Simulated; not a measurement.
System: PaTe, space group Cmcm (No. 63) (cell built by us, not taken from a database).

The given structure:
```yaml
crystal:
  lattice:
    - [1.90160, -5.82726, 0.00000]
    - [1.90160, 5.82726, 0.00000]
    - [0.00000, 0.00000, 5.20983]
  atoms:
    - { symbol: Pa, position: [0.87373, 0.12627, 0.25000] }
    - { symbol: Pa, position: [0.12627, 0.87373, 0.75000] }
    - { symbol: Te, position: [0.60249, 0.39751, 0.25000] }
    - { symbol: Te, position: [0.39751, 0.60249, 0.75000] }
```

Computed with an electronic-structure code: plane-wave density functional theory, PAW datasets, Gaussian smearing 0.05 eV: several starts of the open shells under a Hubbard U at the geometry and magnetic order given; energies are counted from the lowest state found. Level: PBE, collinear spin, no spin-orbit coupling. Hubbard U_eff: Pa 2 eV.

- PAW set: soft_2
- wave cutoff: 420 eV
- k mesh of first row: 6×6×4

Key: 1 = carried from the relaxation (signs uu) 1.2 μB; 2 = from atoms, symmetry kept, no search for lower states (signs uu) 1.2 μB.

Describe the result: the energy relative to the first start of each start.

Among these starts the lowest is no. 1; no. 2 is 36.17 meV/atom higher. The largest moment, in μB, is 0.996 for no. 1 and 0.984 for no. 2. The pressure, in GPa, is −0.12 for no. 1 and −0.90 for no. 2.

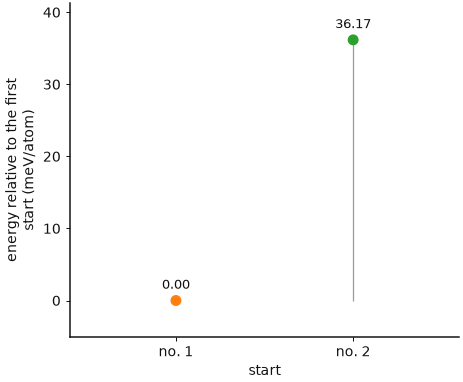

Time and hardware: of two of the runs behind this (PBE+U single point; inputs of 4 atoms), the shorter needed 15 s of wall time and the longer 37 s, on 2 threads of Arm Neoverse V2. Launch command: `dft run input.yaml --threads 2 --pin off --max-ram 3072MiB --backend cpu --events-out ev --progress --plain --runs-dir out`. The hosts were shared, so the times are rough. The program was a development build.
